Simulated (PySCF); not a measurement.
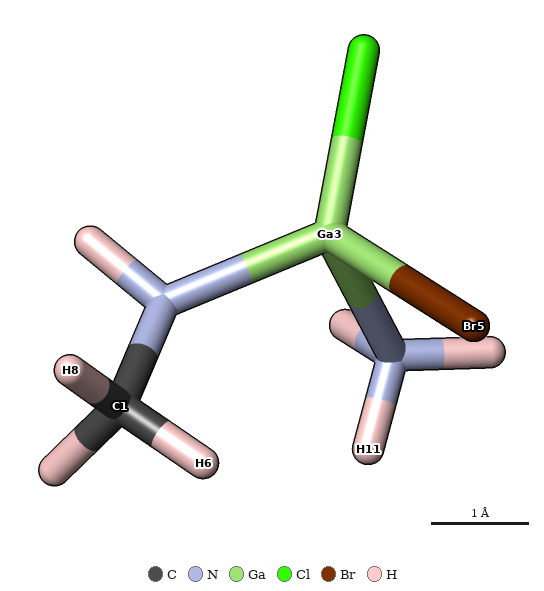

The structure as given in the input (stick view, seen at a tilt; atoms are numbered from 1 in the order of the input). Sticks mark near contacts. Bond lengths as drawn: Br–Ga 2.29 Å, Cl–Ga 2.09 Å, C–H 1.09 to 1.10 Å, C–N 1.46 Å, Ga–N 1.86 to 2.27 Å and H–N 1.01 to 1.02 Å.

Run report: CH7BrClGaN2, geometry relaxation

CH7BrClGaN2, computed with PBE0-D3(BJ)/ma-def2-SVP geometry optimisation, gas phase (PySCF 2.14.0).

## The input
```
{"job": {"xc": "PBE0", "basis": "ma-def2-SVP", "d3": "d3bj", "grid": 1, "kind": "geom"}, "charge": 0, "multiplicity": 1}
C     -1.059583    -0.688507    -0.226544
N     -0.108348     0.399025    -0.458809
Ga     1.419970     0.760688     0.533205
Cl     2.302265     2.656868     0.525837
Br     1.792089    -0.677931     2.276947
H     -0.574242    -1.477716     0.351115
H     -1.381239    -1.112020    -1.183824
H     -1.950079    -0.362186     0.320332
H     -0.580542     1.193371    -0.876424
N      2.837234    -0.314149    -0.871448
H      2.446104    -1.229786    -1.090676
H      2.906356     0.215392    -1.738078
H      3.777112    -0.450463    -0.501024
```

The first line tells a small driver script what to run in PySCF; the rest is the geometry in Å.

Launched with:
```bash
OMP_NUM_THREADS=1 python <driver script> task.json out
```

## What the program printed
```
step   0  E = -5109.52969831  max force = 0.034996
step   1  E = -5109.53705977  max force = 0.008221
step   2  E = -5109.53728717  max force = 0.002483
step   3  E = -5109.53731791  max force = 0.003639
step   4  E = -5109.53744626  max force = 0.001171
step   5  E = -5109.53747114  max force = 0.000445
step   6  E = -5109.53748953  max force = 0.000710
step   7  E = -5109.53749704  max force = 0.000768
step   8  E = -5109.53751051  max force = 0.000501
step   9  E = -5109.53752509  max force = 0.000434
optimisation converged
```

## Trajectory as extended XYZ (Å, eV, eV/Å), 8 of the 10 frames kept, from step=0 to step=9
```
13
Properties=species:S:1:pos:R:3:forces:R:3 step=0 energy=-139037.38500
C    -1.0596   -0.6885   -0.2265    0.7715   0.6511  -0.1465
N    -0.1084    0.3990   -0.4588   -0.2025   0.0135   0.2286
Ga    1.4200    0.7607    0.5332   -0.6020  -1.7996  -1.0638
Cl    2.3023    2.6569    0.5258    0.5039   1.2525  -0.0142
Br    1.7921   -0.6779    2.2769    0.0933  -0.1922   0.5040
H    -0.5742   -1.4777    0.3511    0.0255  -0.2686   0.1603
H    -1.3812   -1.1120   -1.1838   -0.1545  -0.2265  -0.2185
H    -1.9501   -0.3622    0.3203   -0.2746   0.0052   0.2192
H    -0.5805    1.1934   -0.8764    0.1373   0.1480  -0.0426
N     2.8372   -0.3141   -0.8714   -0.2474   0.3444   0.3878
H     2.4461   -1.2298   -1.0907   -0.0577   0.0346   0.0325
H     2.9064    0.2154   -1.7381   -0.0008   0.0169  -0.0832
H     3.7771   -0.4505   -0.5010    0.0081   0.0207   0.0364
13
Properties=species:S:1:pos:R:3:forces:R:3 step=1 energy=-139037.58532
C    -1.0943   -0.6767   -0.2345   -0.0471  -0.0415  -0.0847
N    -0.1369    0.3718   -0.5111   -0.1449  -0.0032  -0.0104
Ga    1.4108    0.6166    0.4329    0.4227   0.0309  -0.0828
Cl    2.2798    2.6392    0.4268   -0.1137  -0.1527   0.0215
Br    1.7863   -0.7416    2.2872   -0.0140   0.1018   0.0151
H    -0.6111   -1.4984    0.3184   -0.0296   0.0138  -0.0089
H    -1.4988   -1.1098   -1.1694   -0.0050  -0.0067   0.0486
H    -1.9564   -0.3450    0.3759    0.0475  -0.0180   0.0065
H    -0.5680    1.2063   -0.8962    0.0538   0.0087  -0.0071
N     2.8798   -0.2721   -0.8238   -0.1792   0.0609   0.0365
H     2.5680   -1.2107   -1.0757    0.0498  -0.0109   0.0073
H     2.9719    0.2711   -1.6837    0.0070   0.0020   0.0326
H     3.7983   -0.3412   -0.3833   -0.0473   0.0148   0.0258
13
Properties=species:S:1:pos:R:3:forces:R:3 step=3 energy=-139037.59234
C    -1.0923   -0.6927   -0.2469   -0.0259   0.1027  -0.0089
N    -0.1321    0.3515   -0.5313    0.1107  -0.1107   0.0260
Ga    1.4313    0.5955    0.4061   -0.1871   0.0500  -0.0128
Cl    2.1969    2.6411    0.3805    0.0688   0.0594   0.0114
Br    1.7915   -0.6683    2.3198    0.0188   0.0038   0.0114
H    -0.6067   -1.5269    0.2818    0.0297  -0.0148   0.0031
H    -1.5338   -1.1109   -1.1690   -0.0134   0.0005  -0.0286
H    -1.9249   -0.3598    0.3993   -0.0466  -0.0115   0.0243
H    -0.5447    1.1970   -0.9126   -0.0410  -0.0349   0.0144
N     2.8789   -0.2673   -0.8046    0.0277  -0.0525  -0.0369
H     2.6074   -1.2205   -1.0476    0.0107  -0.0096  -0.0097
H     2.9691    0.2707   -1.6669    0.0050   0.0093  -0.0190
H     3.7888   -0.2999   -0.3450    0.0427   0.0084   0.0255
13
Properties=species:S:1:pos:R:3:forces:R:3 step=4 energy=-139037.59583
C    -1.1000   -0.6946   -0.2457   -0.0067   0.0179   0.0141
N    -0.1353    0.3454   -0.5259    0.0416  -0.0173  -0.0080
Ga    1.4263    0.6048    0.4069   -0.0602   0.0002  -0.0149
Cl    2.2199    2.6430    0.3821    0.0146   0.0181   0.0017
Br    1.7933   -0.6593    2.3202    0.0108   0.0082   0.0096
H    -0.6164   -1.5305    0.2837    0.0022  -0.0070  -0.0042
H    -1.5364   -1.1101   -1.1724   -0.0052   0.0020  -0.0020
H    -1.9378   -0.3630    0.3963   -0.0035  -0.0035   0.0083
H    -0.5523    1.1870   -0.9103   -0.0145  -0.0075  -0.0062
N     2.8842   -0.2662   -0.8066    0.0010  -0.0190  -0.0102
H     2.6138   -1.2201   -1.0487    0.0136  -0.0026  -0.0013
H     2.9756    0.2700   -1.6704    0.0066  -0.0008   0.0014
H     3.7945   -0.2968   -0.3456   -0.0005   0.0114   0.0117
13
Properties=species:S:1:pos:R:3:forces:R:3 step=5 energy=-139037.59651
C    -1.1039   -0.6996   -0.2431   -0.0148  -0.0121   0.0201
N    -0.1393    0.3372   -0.5339    0.0229   0.0066  -0.0179
Ga    1.4200    0.6081    0.3981   -0.0206  -0.0115  -0.0026
Cl    2.2173    2.6456    0.3733    0.0023   0.0124  -0.0064
Br    1.7888   -0.6431    2.3200    0.0066   0.0001   0.0034
H    -0.6171   -1.5367    0.2818   -0.0033  -0.0013  -0.0076
H    -1.5497   -1.1141   -1.1661   -0.0011   0.0032   0.0065
H    -1.9360   -0.3666    0.4065    0.0108  -0.0008   0.0017
H    -0.5604    1.1757   -0.9207   -0.0034  -0.0005  -0.0107
N     2.8916   -0.2633   -0.8042   -0.0027  -0.0024  -0.0017
H     2.6329   -1.2207   -1.0454    0.0097   0.0004   0.0041
H     2.9876    0.2705   -1.6691    0.0061  -0.0038   0.0046
H     3.7976   -0.2834   -0.3337   -0.0124   0.0096   0.0066
13
Properties=species:S:1:pos:R:3:forces:R:3 step=6 energy=-139037.59701
C    -1.1119   -0.7135   -0.2356   -0.0296  -0.0340   0.0227
N    -0.1487    0.3143   -0.5627   -0.0074   0.0122  -0.0214
Ga    1.4031    0.6118    0.3716    0.0365  -0.0084   0.0261
Cl    2.1972    2.6523    0.3442   -0.0118   0.0072  -0.0180
Br    1.7752   -0.6084    2.3141   -0.0052  -0.0193  -0.0060
H    -0.6154   -1.5529    0.2766   -0.0047   0.0050  -0.0101
H    -1.5891   -1.1276   -1.1427    0.0054   0.0065   0.0108
H    -1.9215   -0.3726    0.4387    0.0214   0.0013  -0.0063
H    -0.5790    1.1454   -0.9559    0.0135   0.0070  -0.0146
N     2.9106   -0.2527   -0.7947   -0.0039   0.0262   0.0017
H     2.6864   -1.2195   -1.0322   -0.0013   0.0014   0.0116
H     3.0206    0.2749   -1.6618    0.0037  -0.0072   0.0035
H     3.8019   -0.2418   -0.2962   -0.0164   0.0021   0.0001
13
Properties=species:S:1:pos:R:3:forces:R:3 step=8 energy=-139037.59758
C    -1.1215   -0.7258   -0.2299   -0.0016   0.0111   0.0011
N    -0.1515    0.2851   -0.5951   -0.0131  -0.0258   0.0076
Ga    1.3902    0.6057    0.3506    0.0168   0.0194   0.0249
Cl    2.1554    2.6593    0.3121   -0.0038  -0.0029  -0.0018
Br    1.7603   -0.6049    2.3011   -0.0095  -0.0093  -0.0112
H    -0.6227   -1.5701    0.2708    0.0026  -0.0015  -0.0040
H    -1.6320   -1.1363   -1.1194   -0.0019   0.0023  -0.0028
H    -1.9031   -0.3667    0.4666   -0.0015  -0.0015   0.0014
H    -0.5805    1.1113   -1.0005    0.0115   0.0005  -0.0105
N     2.9321   -0.2336   -0.7796    0.0037   0.0156  -0.0049
H     2.7419   -1.2096   -1.0089   -0.0069  -0.0019   0.0060
H     3.0539    0.2864   -1.6495   -0.0014  -0.0037  -0.0023
H     3.8068   -0.1913   -0.2546    0.0052  -0.0024  -0.0033
13
Properties=species:S:1:pos:R:3:forces:R:3 step=9 energy=-139037.59798
C    -1.1240   -0.7263   -0.2310    0.0104   0.0210  -0.0047
N    -0.1486    0.2792   -0.5977   -0.0053  -0.0223   0.0119
Ga    1.3903    0.6036    0.3526   -0.0025   0.0178   0.0105
Cl    2.1472    2.6604    0.3124   -0.0007  -0.0055   0.0063
Br    1.7569   -0.6146    2.2988   -0.0045   0.0000  -0.0060
H    -0.6291   -1.5726    0.2701    0.0030  -0.0036  -0.0014
H    -1.6364   -1.1348   -1.1201   -0.0043   0.0006  -0.0048
H    -1.9034   -0.3622    0.4652   -0.0073  -0.0019   0.0046
H    -0.5724    1.1049   -1.0097    0.0047  -0.0041  -0.0087
N     2.9354   -0.2286   -0.7762    0.0056   0.0019  -0.0026
H     2.7470   -1.2055   -1.0027   -0.0047  -0.0015   0.0016
H     3.0566    0.2896   -1.6473   -0.0033  -0.0017  -0.0031
H     3.8097   -0.1837   -0.2508    0.0090  -0.0008  -0.0036
```

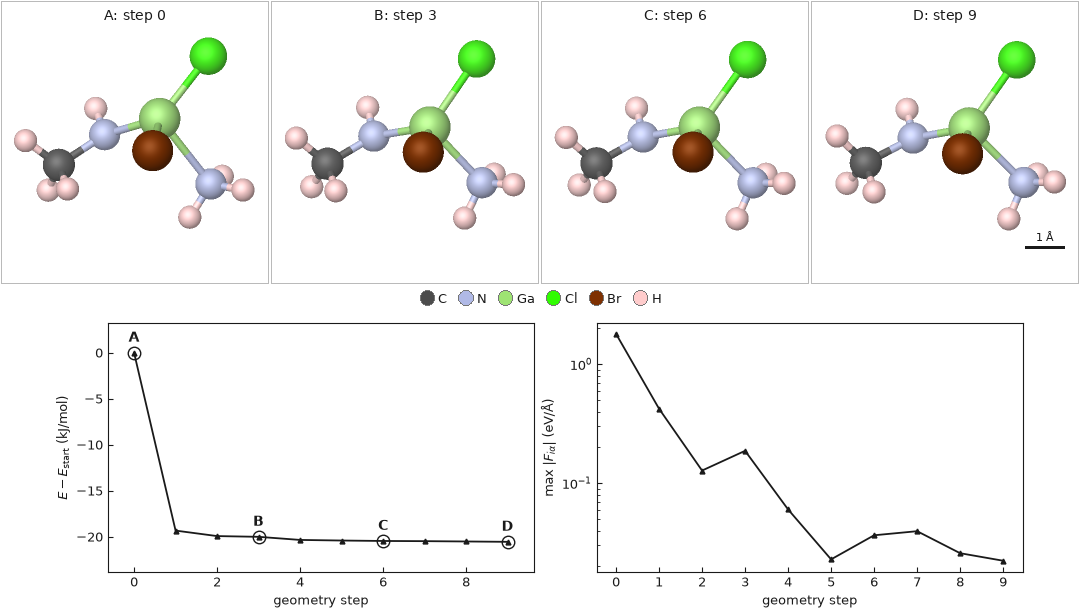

Frames of the relaxation (ball-and-stick view, seen at a tilt) above the curves, on which the letters mark them (steps are counted from 0).

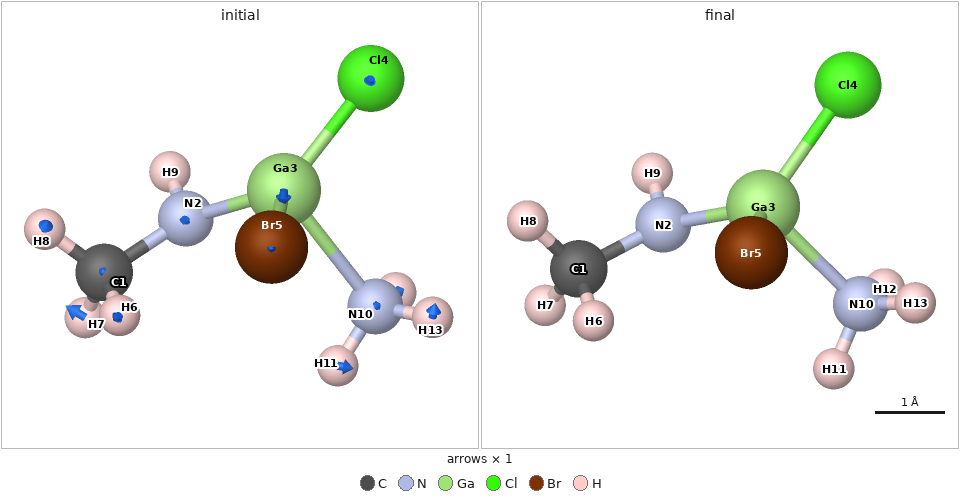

Before (left) and after (right) the relaxation, at one scale (ball-and-stick view, seen at a tilt). The blue arrows give the displacements, at true length. Over 9 geometry steps the energy falls by 20.5 kJ/mol. The largest force component goes from 1.8 to 0.022 eV/Å. The largest move after the best rigid fit is that of H7, 0.34 Å. By element the largest moves are H 0.34 Å, Ga 0.26 Å, Cl 0.15 Å, N 0.12 Å, C 0.09 Å, Br 0.08 Å. Among the contacts that change: Ga3–N10 2.266 → 2.087 Å, Ga3–Cl4 2.091 → 2.192 Å, Ga3–Br5 2.291 → 2.325 Å, N2–Ga3 1.858 → 1.838 Å. Among the angles that change: N2–Ga3–N10 95.2° → 105.7°, N2–Ga3–Cl4 121.4° → 116.4°, Ga3–N10–H13 114.5° → 109.8°. (Atoms are counted from 1 in the order of the input.)

## Summary

```csv
quantity,value
outcome,converged
total energy,−5109.537525 hartree
dipole moment,5.46 D
point group,C1
hardware,"1 CPU thread, shared host"
wall time,93 s
peak memory,0.85 GiB
```

Hardware used: one thread of AMD EPYC 9R45. The machine was shared with other jobs.
